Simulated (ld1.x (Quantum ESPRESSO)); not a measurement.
**In: pseudopotential generation**

System: indium (In, Z = 49), core [Kr] 4d10, reference valence 5s1 5p0 (an ion of charge +2), valence charge 3.
Method: RRKJ potential, PBEsol, scalar-relativistic, made with ld1.x (Quantum ESPRESSO) 7.5.

## Input file
```
 &input
   title='In', zed=49., rel=1, dft='PBESOL', iswitch=3,
   config='[Kr] 4d10 5s1 5p0 5d-2',
   nld=3, rlderiv=1.95, eminld=-4.0, emaxld=5.0, deld=0.02
 /
 &inputp
   pseudotype=2, tm=.false., rho0=0.02, lloc=-2, rcloc=1.35,
   nlcc=.true., new_core_ps=.true., rcore=0.85,
   file_pseudopw='In.UPF', file_wfcaegen='ae.wfc', file_wfcncgen='nc.wfc', file_beta='beta', file_chi='chi'
 /
3
5S  1  0   1.00   0.00  1.50  1.50  0.0
5P  2  1   0.00   0.00  1.75  1.75  0.0
5D  3  2  -2.00   0.15  1.80  1.80  0.0
 &test
   configts(1)='5s1 5p0'
 /
```

Command:
```bash
ld1.x < In.in > In.out
```

## Output
```
     Program LD1 v.7.5
     --------------------------- All-electron run ----------------------------

     In
     scalar relativistic calculation

     atomic number is 49.00
     dft =PBESOL   lsd =0 sic =0 latt =0  beta=0.20 tr2=1.0E-14
     Exchange-correlation= PBESOL
                           (   1   4  10   8   0   0   0)
     mesh =1241 r(mesh) = 100.30140 a.u. xmin = -7.00 dx = 0.01250
     1 Ry =  13.60569312 eV, c = 137.03599908

     n l     nl                  e(Ry)          e(Ha)          e(eV)
     1 0     1S 1( 2.00)     -2040.1564     -1020.0782    -27757.7421
     2 0     2S 1( 2.00)      -306.6170      -153.3085     -4171.7363
     2 1     2P 1( 6.00)      -275.3893      -137.6947     -3746.8623
     3 0     3S 1( 2.00)       -59.2415       -29.6207      -806.0216
     3 1     3P 1( 6.00)       -49.0167       -24.5083      -666.9059
     4 0     4S 1( 2.00)       -10.1134        -5.0567      -137.6000
     4 1     4P 1( 6.00)        -7.0644        -3.5322       -96.1167
     3 2     3D 1(10.00)       -33.1307       -16.5654      -450.7668
     4 2     4D 1(10.00)        -2.6852        -1.3426       -36.5342
     5 0     5S 1( 1.00)        -1.7407        -0.8703       -23.6831
     5 1     5P 1( 0.00)        -1.1863        -0.5932       -16.1405

     final scf error:  2.1E-15 reached in  18 iterations

     Etot =  -11756.110718 Ry,   -5878.055359 Ha, -159950.034744 eV

     Ekin =   12252.791344 Ry,    6126.395672 Ha,  166707.718925 eV
     Encl =  -28369.689389 Ry,  -14184.844694 Ha, -385989.287820 eV
     Eh   =    4673.492654 Ry,    2336.746327 Ha,   63586.106865 eV
     Exc  =    -312.705327 Ry,    -156.352663 Ha,   -4254.572714 eV

     normalization and overlap integrals

     s(1S/1S) =  1.000000  <r> =   0.0297  <r2> =    0.0012  r(max) =   0.0192
     s(2S/2S) =  1.000000  <r> =   0.1286  <r2> =    0.0195  r(max) =   0.1090
     s(2P/2P) =  1.000000  <r> =   0.1122  <r2> =    0.0154  r(max) =   0.0870
     s(3S/3S) =  1.000000  <r> =   0.3488  <r2> =    0.1391  r(max) =   0.3153
     s(3P/3P) =  1.000000  <r> =   0.3473  <r2> =    0.1400  r(max) =   0.3075
     s(4S/4S) =  1.000000  <r> =   0.8480  <r2> =    0.8144  r(max) =   0.7658
     s(4P/4P) =  1.000000  <r> =   0.9215  <r2> =    0.9717  r(max) =   0.8152
     s(3D/3D) =  1.000000  <r> =   0.3245  <r2> =    0.1251  r(max) =   0.2581
     s(4D/4D) =  1.000000  <r> =   1.1656  <r2> =    1.6187  r(max) =   0.9354
     s(5S/5S) =  1.000000  <r> =   2.3292  <r2> =    6.1158  r(max) =   2.0303
     s(5P/5P) =  1.000000  <r> =   2.8300  <r2> =    9.0663  r(max) =   2.4490

     ------------------------ End of All-electron run ------------------------

     --------------------- Generating NC pseudopotential ---------------------

      Generating local potential from pseudized AE potential:
      Matching radius rcloc =   1.3500
      Enforcing V''(0)=0 (lloc=-2)

      Local pseudo, rcloc= 1.361 Estimated cut-off energy=    17.30 Ry

      Computing core charge for nlcc:

       r > 0.86 : true rho core
      Core charge pseudized with two Bessel functions
      Integrated core pseudo-charge :  21.35
     Message from routine compute phi:
     negative determinant

      ld=   1.304346 f2ae -1.888716 faenor  0.115874
           0        1242        1241   100.30140490406397

 %%%%%%%%%%%%%%%%%%%%%%%%%%%%%%%%%%%%%%%%%%%%%%%%%%%%%%%%%%%%%%%%%%%%%%%%%%%%%%
     Error in routine compute_chi (1):
     n is too large
 %%%%%%%%%%%%%%%%%%%%%%%%%%%%%%%%%%%%%%%%%%%%%%%%%%%%%%%%%%%%%%%%%%%%%%%%%%%%%%

     stopping ...
```

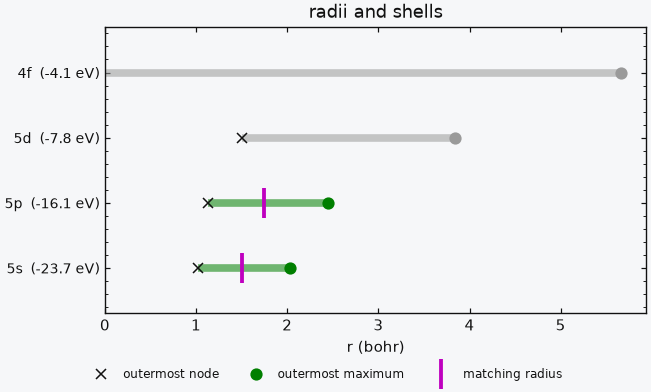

Figure 1. Outer shells of the all-electron reference atom: each bar runs from the outermost node (or the nucleus) to the outermost maximum of u(r); the tick is the radius chosen for the pseudo-wave. Shells without a tick have no pseudo-wave of their own. Levels, nodes and maxima are from ld1.x, scalar-relativistic.

- Radii against the shells: 5s: 1.50 bohr, between node and maximum; 5p: 1.75 bohr, between node and maximum.

## What the run reported

```tsv
quantity	value
outcome	ended with an error
hardware	1 CPU thread, shared host
```

## What went wrong

The generator stopped with the message “compute_chi: n is too large”. In words: the routine that builds χ = (ε − T − V_loc)φ ran off the radial mesh.

The run behind this lasted 0.09 s of wall time on one thread (processor not recorded).
